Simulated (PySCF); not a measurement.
## Geometry relaxation, with input and output: C$_{2}$F$_{3}$N

- system: C$_{2}$F$_{3}$N, SMILES N#CC(F)(F)F
- method: BP86/def2-SVP, RKS (PySCF 2.14.0)

The geometry comes from this level: PBE0-D4/def2-TZVP symmetrised.

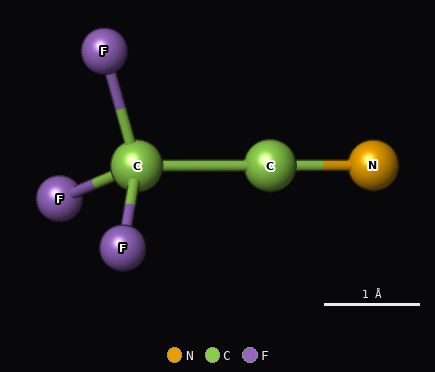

Figure 1. The input geometry (ball-and-stick view, seen at a tilt). Bond lengths as drawn: C–C 1.48 Å, C–F 1.33 Å and C–N 1.15 Å.

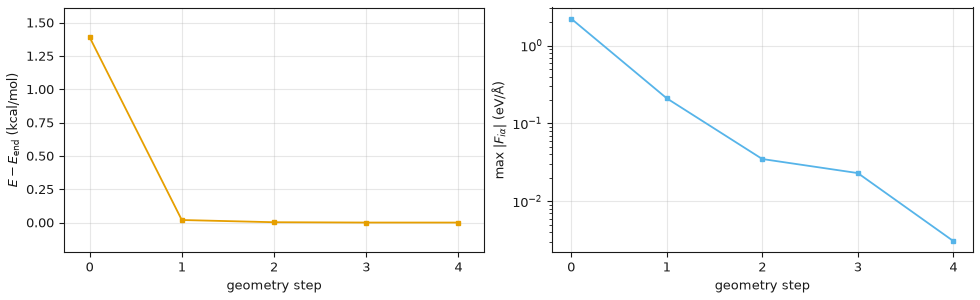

Figure 2. Progress of the relaxation, step by step (steps are counted from 0).

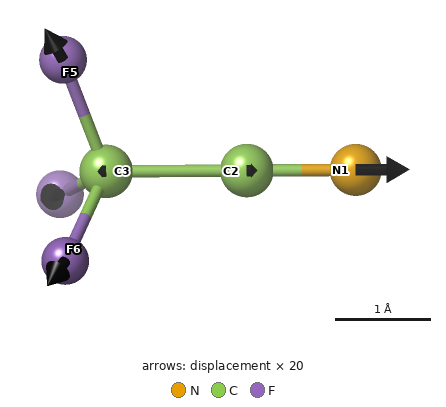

Figure 3. The starting structure with the displacements as black arrows, magnified 20 times (ball-and-stick view, seen at a tilt). The two geometries are laid on each other by the best rigid fit. N1 moves most after the best rigid fit: 0.029 Å. Largest moves by element: N 0.029 Å, F 0.020 Å, C 0.006 Å. Among the contacts that change: N1–C2 1.146 → 1.169 Å, C3–F4 1.326 → 1.344 Å, C2–C3 1.481 → 1.492 Å. Over 4 geometry steps the energy falls by 1.39 kcal/mol. Largest force component: 2.2 eV/Å at the start, 0.0031 eV/Å at the end. (Atoms are counted from 1 in the order of the input.)

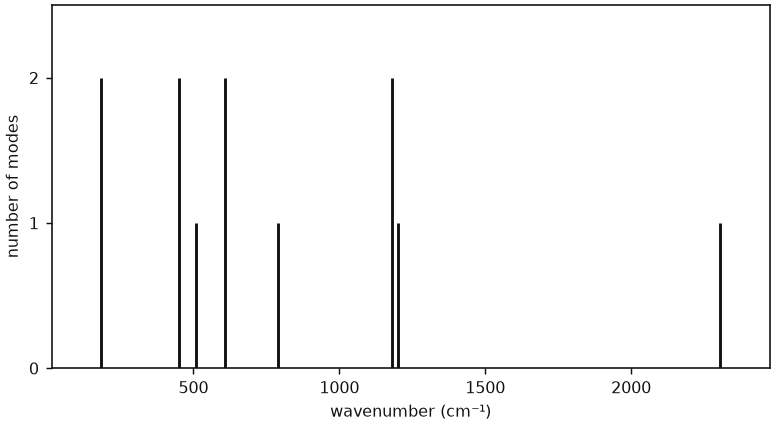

Figure 4. Harmonic vibrational wavenumbers from the force constants; neighbouring modes closer than 10 cm⁻¹ are counted in one stick. 12 modes from 183 to 2305 cm⁻¹, none imaginary.

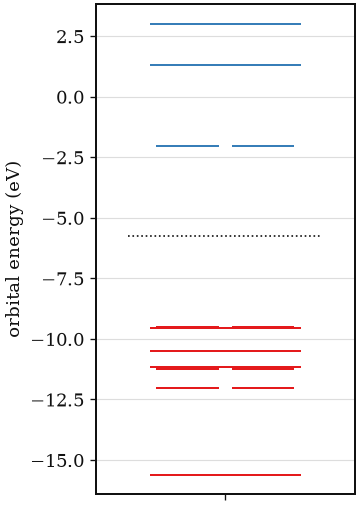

Figure 5. Orbital energies near the frontier; the dotted line parts filled from empty levels, and levels within 0.02 eV of each other stand side by side. Highest filled −9.50 eV, lowest empty −2.03 eV, 7.47 eV apart.

The input that produced these results follows, with the program's output.

### Input file (input.py)
```python
import numpy
from pyscf import gto, dft, symm
from pyscf.hessian import thermo
from pyscf.geomopt.geometric_solver import kernel as optimise

mol = gto.M(
    atom='geometry.xyz',
    max_memory=1860,
    basis='def2-svp',
    verbose=3,
)

myscf = dft.RKS(mol)
myscf.xc = 'bp86'
myscf.conv_tol = 1e-10
myscf.grids.level = 4
converged, mol_eq = optimise(myscf, maxsteps=80)
print('converged:', converged)
print(mol_eq.tostring())

myscf.reset(mol_eq)
mol = mol_eq
myscf.kernel()
e_final = myscf.e_tot
print('E = %.10f Eh' % e_final)
hess = myscf.Hessian().kernel()
modes = thermo.harmonic_analysis(mol, hess)
print('frequencies (1/cm)', numpy.round(modes['freq_wavenumber'], 1))
symm.geom.TOLERANCE = 1e-3  # for the symmetry number
th = thermo.thermo(myscf, modes['freq_au'], 298.15, 101325)
thermo.dump_thermo(mol, th)
```

### File geometry.xyz
```
6

N      1.087927    -1.816038     0.965902
C      0.552027    -0.921538     0.490202
C     -0.140573     0.234662    -0.124798
F     -1.250196    -0.166784    -0.729918
F      0.647345     0.816037    -1.019125
F     -0.459347     1.123873     0.805914
```

Launched with:
```bash
OMP_NUM_THREADS=1 python input.py
```

### Log
```
#|     Arguments passed to driver run_optimizer():      |#
customengine              <pyscf.geomopt.geometric_solver.PySCFEngine object>
maxiter                   80
----------------------------------------------------------
Custom engine selected.
Bonds will be generated from interatomic distances less than 1.20 times sum of covalent radii
18 internal coordinates being used (instead of 18 Cartesians)
Internal coordinate system (atoms numbered from 1):
Distance 1-2
Distance 2-3
Distance 3-4
Distance 3-5
Distance 3-6
Angle 2-3-4
Angle 2-3-5
Angle 2-3-6
Angle 4-3-5
Angle 4-3-6
Angle 5-3-6
LinearAngleX 1-2-3
LinearAngleY 1-2-3
Translation-X 1-6
Translation-Y 1-6
Translation-Z 1-6
Rotation-A 1-6
Rotation-B 1-6
Rotation-C 1-6
<class 'geometric.internal.Distance'> : 5
<class 'geometric.internal.Angle'> : 6
<class 'geometric.internal.LinearAngle'> : 2
<class 'geometric.internal.TranslationX'> : 1
<class 'geometric.internal.TranslationY'> : 1
<class 'geometric.internal.TranslationZ'> : 1
<class 'geometric.internal.RotationA'> : 1
<class 'geometric.internal.RotationB'> : 1
<class 'geometric.internal.RotationC'> : 1
> ===== Optimization Info: ====
> Job type: Energy minimization
> Maximum number of optimization cycles: 80
> Initial / maximum trust radius (Angstrom): 0.100 / 0.300
> Convergence Criteria:
> Will converge when all 5 criteria are reached:
>  |Delta-E| < 1.00e-06
>  RMS-Grad  < 3.00e-04
>  Max-Grad  < 4.50e-04
>  RMS-Disp  < 1.20e-03
>  Max-Disp  < 1.80e-03
> === End Optimization Info ===

Geometry optimization cycle 1
Cartesian coordinates (Angstrom)
 Atom        New coordinates             dX        dY        dZ
   N   1.087927  -1.816038   0.965902    0.000000  0.000000  0.000000
   C   0.552027  -0.921538   0.490202    0.000000  0.000000  0.000000
   C  -0.140573   0.234662  -0.124798    0.000000  0.000000  0.000000
   F  -1.250196  -0.166784  -0.729918    0.000000  0.000000  0.000000
   F   0.647345   0.816037  -1.019125    0.000000  0.000000  0.000000
   F  -0.459347   1.123873   0.805914    0.000000  0.000000  0.000000

WARN: Mole.unit (angstrom) is changed to Bohr

converged SCF energy = -430.128439636919
--------------- RKS_Scanner gradients ---------------
         x                y                z
0 N    -0.0258532306     0.0431604218    -0.0229543820
1 C     0.0214060781    -0.0357366434     0.0190105165
2 C    -0.0033777494     0.0056437035    -0.0029876359
3 F     0.0155100233     0.0065466128     0.0083110247
4 F    -0.0118189147    -0.0075918455     0.0124457407
5 F     0.0041327637    -0.0120387367    -0.0138084364
----------------------------------------------
cycle 1: E = -430.128439637  dE = -430.128  norm(grad) = 0.0791481
Step    0 : Gradient = 3.231e-02/5.530e-02 (rms/max) Energy = -430.1284396369
Hessian Eigenvalues: 5.00000e-02 5.00000e-02 5.00000e-02 ... 6.04317e-01 6.04366e-01 1.37319e+00

Geometry optimization cycle 2
Cartesian coordinates (Angstrom)
 Atom        New coordinates             dX        dY        dZ
   N   1.100429  -1.837413   0.977299    0.012502 -0.021375  0.011397
   C   0.554728  -0.926229   0.492663    0.002701 -0.004691  0.002461
   C  -0.144478   0.241474  -0.128533   -0.003905  0.006812 -0.003735
   F  -1.266566  -0.170546  -0.739739   -0.016370 -0.003762 -0.009821
   F   0.657928   0.825816  -1.032477    0.010583  0.009779 -0.013352
   F  -0.464792   1.138157   0.817895   -0.005445  0.014284  0.011981
converged SCF energy = -430.130626068428
--------------- RKS_Scanner gradients ---------------
         x                y                z
0 N    -0.0016775196     0.0028068398    -0.0014936971
1 C     0.0024310438    -0.0040464997     0.0021526851
2 C    -0.0024539419     0.0040938007    -0.0021743924
3 F     0.0011656944    -0.0004500623     0.0007958654
4 F    -0.0001125640    -0.0011071108     0.0009774988
5 F     0.0006493631    -0.0013142720    -0.0002446724
----------------------------------------------
cycle 2: E = -430.130626068  dE = -0.00218643  norm(grad) = 0.00859932
Step    1 : Displace = 1.823e-02/2.746e-02 (rms/max) Trust = 1.000e-01 (=) Grad = 3.511e-03/5.245e-03 (rms/max) E (change) = -430.1306260684 (-2.186e-03) Quality = 1.025
Hessian Eigenvalues: 4.99991e-02 5.00000e-02 5.00000e-02 ... 6.04297e-01 6.04346e-01 1.31406e+00

Geometry optimization cycle 3
Cartesian coordinates (Angstrom)
 Atom        New coordinates             dX        dY        dZ
   N   1.101356  -1.839570   0.978514    0.000927 -0.002157  0.001215
   C   0.555049  -0.927004   0.493089    0.000321 -0.000774  0.000425
   C  -0.142768   0.238935  -0.127248    0.001710 -0.002539  0.001285
   F  -1.266980  -0.167709  -0.740967   -0.000414  0.002837 -0.001228
   F   0.656433   0.827766  -1.033029   -0.001495  0.001950 -0.000552
   F  -0.465978   1.140001   0.815857   -0.001185  0.001844 -0.002038
converged SCF energy = -430.130652609037
--------------- RKS_Scanner gradients ---------------
         x                y                z
0 N     0.0001201134    -0.0001933984     0.0001021261
1 C     0.0004132609    -0.0006794416     0.0003595701
2 C    -0.0003168205     0.0005256286    -0.0002756648
3 F     0.0003273804     0.0004493603     0.0001368630
4 F    -0.0005293374     0.0000071111     0.0002545386
5 F    -0.0000161406    -0.0001260049    -0.0005616624
----------------------------------------------
cycle 3: E = -430.130652609  dE = -2.65406e-05  norm(grad) = 0.00151033
Step    2 : Displace = 2.676e-03/3.538e-03 (rms/max) Trust = 1.414e-01 (+) Grad = 6.166e-04/8.728e-04 (rms/max) E (change) = -430.1306526090 (-2.654e-05) Quality = 0.936
Hessian Eigenvalues: 4.99260e-02 5.00000e-02 5.00000e-02 ... 6.04297e-01 6.04346e-01 1.34610e+00

Geometry optimization cycle 4
Cartesian coordinates (Angstrom)
 Atom        New coordinates             dX        dY        dZ
   N   1.100167  -1.838191   0.977845   -0.001189  0.001379 -0.000669
   C   0.554006  -0.925459   0.492259   -0.001042  0.001545 -0.000829
   C  -0.142598   0.239040  -0.127411    0.000170  0.000106 -0.000163
   F  -1.266936  -0.168789  -0.741329    0.000044 -0.001080 -0.000362
   F   0.658116   0.827215  -1.033113    0.001683 -0.000551 -0.000084
   F  -0.465570   1.139767   0.816895    0.000408 -0.000235  0.001038
converged SCF energy = -430.130656439307
--------------- RKS_Scanner gradients ---------------
         x                y                z
0 N     0.0002642413    -0.0004332210     0.0002295405
1 C    -0.0002629898     0.0004481214    -0.0002394689
2 C    -0.0000667949     0.0001037438    -0.0000516589
3 F     0.0000275171    -0.0000388662     0.0000385117
4 F     0.0000076036    -0.0000476300     0.0000238315
5 F     0.0000295842    -0.0000487071     0.0000143121
----------------------------------------------
cycle 4: E = -430.130656439  dE = -3.83027e-06  norm(grad) = 0.000815785
Step    3 : Displace = 1.452e-03/1.817e-03 (rms/max) Trust = 2.000e-01 (+) Grad = 3.330e-04/5.721e-04 (rms/max) E (change) = -430.1306564393 (-3.830e-06) Quality = 0.964
Hessian Eigenvalues: 4.94156e-02 5.00000e-02 5.00000e-02 ... 6.04299e-01 6.04347e-01 1.33523e+00

Geometry optimization cycle 5
Cartesian coordinates (Angstrom)
 Atom        New coordinates             dX        dY        dZ
   N   1.099760  -1.838069   0.977840   -0.000406  0.000123 -0.000004
   C   0.553888  -0.925441   0.492246   -0.000119  0.000018 -0.000013
   C  -0.142454   0.239137  -0.127555    0.000145  0.000097 -0.000144
   F  -1.266757  -0.168403  -0.741801    0.000179  0.000386 -0.000472
   F   0.658420   0.827380  -1.033119    0.000304  0.000165 -0.000007
   F  -0.465618   1.140008   0.816596   -0.000048  0.000241 -0.000299
converged SCF energy = -430.13065658498
--------------- RKS_Scanner gradients ---------------
         x                y                z
0 N     0.0000412817    -0.0000599658     0.0000308512
1 C    -0.0000292260     0.0000565264    -0.0000306440
2 C    -0.0000158168     0.0000219911    -0.0000098521
3 F     0.0000014391    -0.0000102579     0.0000172224
4 F    -0.0000082905    -0.0000135680     0.0000039310
5 F     0.0000096113    -0.0000112563     0.0000033867
----------------------------------------------
cycle 5: E = -430.130656585  dE = -1.45673e-07  norm(grad) = 0.000113903
Step    4 : Displace = 9.108e-05/1.269e-04 (rms/max) Trust = 2.828e-01 (+) Grad = 4.650e-05/7.907e-05 (rms/max) E (change) = -430.1306565850 (-1.457e-07) Quality = 0.947
Hessian Eigenvalues: 4.94156e-02 5.00000e-02 5.00000e-02 ... 6.04299e-01 6.04347e-01 1.33523e+00
Converged! =D

converged: True
N           1.09976044       -1.83806869        0.97784030
C           0.55388770       -0.92544119        0.49224610
C          -0.14245350        0.23913732       -0.12755456
F          -1.26675720       -0.16840299       -0.74180104
F           0.65842007        0.82738003       -1.03311909
F          -0.46561810        1.14000752        0.81659609
converged SCF energy = -430.130656584983
E = -430.1306565850 Eh
frequencies (1/cm) [ 182.7  183.9  449.2  449.5  507.5  608.1  608.2  790.3 1180.  1180.
 1199.8 2305.3]
temperature 298.1500 [K]
pressure 101325.00 [Pa]
Rotational constants [GHz] 5.56208 2.89271 2.89263
Symmetry number 1
Zero-point energy (ZPE) 0.02197 [Eh]   57687.379 [J/mol]
                           tot       elec      trans        rot        vib
Entropy [J/mol/K]       309.390      0.000    165.544    110.197     33.650
Cv [J/mol/K]             71.069      0.000     12.472     12.472     46.125
Cp [J/mol/K]             79.383      0.000     20.786     12.472     46.125
Internal energy [J/mol]                      3718.434   3718.434  63903.434
Internal energy [Eh]   -430.10348  -430.13066
Enthalpy [J/mol]                             6197.391   3718.434  63903.434
Enthalpy [Eh]          -430.10254
Gibbs free energy [J/mol]                  -43159.416 -29136.811  53870.785
Gibbs free energy [Eh] -430.13767
```

### Trajectory as extended XYZ (Å, eV, eV/Å), 5 frames, from step=0 to step=4
```
6
Properties=species:S:1:pos:R:3:forces:R:3 step=0 energy=-11704.39111
N     1.0879   -1.8160    0.9659    1.3294  -2.2194   1.1804
C     0.5520   -0.9215    0.4902   -1.1007   1.8377  -0.9776
C    -0.1406    0.2347   -0.1248    0.1737  -0.2902   0.1536
F    -1.2502   -0.1668   -0.7299   -0.7976  -0.3366  -0.4274
F     0.6473    0.8160   -1.0191    0.6078   0.3904  -0.6400
F    -0.4593    1.1239    0.8059   -0.2125   0.6191   0.7101
6
Properties=species:S:1:pos:R:3:forces:R:3 step=1 energy=-11704.45060
N     1.1004   -1.8374    0.9773    0.0863  -0.1443   0.0768
C     0.5547   -0.9262    0.4927   -0.1250   0.2081  -0.1107
C    -0.1445    0.2415   -0.1285    0.1262  -0.2105   0.1118
F    -1.2666   -0.1705   -0.7397   -0.0599   0.0231  -0.0409
F     0.6579    0.8258   -1.0325    0.0058   0.0569  -0.0503
F    -0.4648    1.1382    0.8179   -0.0334   0.0676   0.0126
6
Properties=species:S:1:pos:R:3:forces:R:3 step=2 energy=-11704.45132
N     1.1014   -1.8396    0.9785   -0.0062   0.0099  -0.0053
C     0.5550   -0.9270    0.4931   -0.0213   0.0349  -0.0185
C    -0.1428    0.2389   -0.1272    0.0163  -0.0270   0.0142
F    -1.2670   -0.1677   -0.7410   -0.0168  -0.0231  -0.0070
F     0.6564    0.8278   -1.0330    0.0272  -0.0004  -0.0131
F    -0.4660    1.1400    0.8159    0.0008   0.0065   0.0289
6
Properties=species:S:1:pos:R:3:forces:R:3 step=3 energy=-11704.45143
N     1.1002   -1.8382    0.9778   -0.0136   0.0223  -0.0118
C     0.5540   -0.9255    0.4923    0.0135  -0.0230   0.0123
C    -0.1426    0.2390   -0.1274    0.0034  -0.0053   0.0027
F    -1.2669   -0.1688   -0.7413   -0.0014   0.0020  -0.0020
F     0.6581    0.8272   -1.0331   -0.0004   0.0024  -0.0012
F    -0.4656    1.1398    0.8169   -0.0015   0.0025  -0.0007
6
Properties=species:S:1:pos:R:3:forces:R:3 step=4 energy=-11704.45143
N     1.0998   -1.8381    0.9778   -0.0021   0.0031  -0.0016
C     0.5539   -0.9254    0.4922    0.0015  -0.0029   0.0016
C    -0.1425    0.2391   -0.1276    0.0008  -0.0011   0.0005
F    -1.2668   -0.1684   -0.7418   -0.0001   0.0005  -0.0009
F     0.6584    0.8274   -1.0331    0.0004   0.0007  -0.0002
F    -0.4656    1.1400    0.8166   -0.0005   0.0006  -0.0002
```

### Results in brief

| quantity | value |
| --- | --- |
| outcome | converged |
| total energy | −430.130657 hartree |
| basis functions | 84 |
| HOMO | −9.50 eV |
| LUMO | −2.03 eV |
| zero-point energy | 0.021972 hartree |
| dipole moment | 1.32 D |
| wavenumbers, lowest and highest | 183 and 2305 cm⁻¹ |
| hardware | 1 thread of Intel Xeon (Granite Rapids), 16 GiB of memory available, shared host |
| wall time | 2 min |
| peak memory | 1.2 GiB |

Also noted for this run: symmetry number missed.
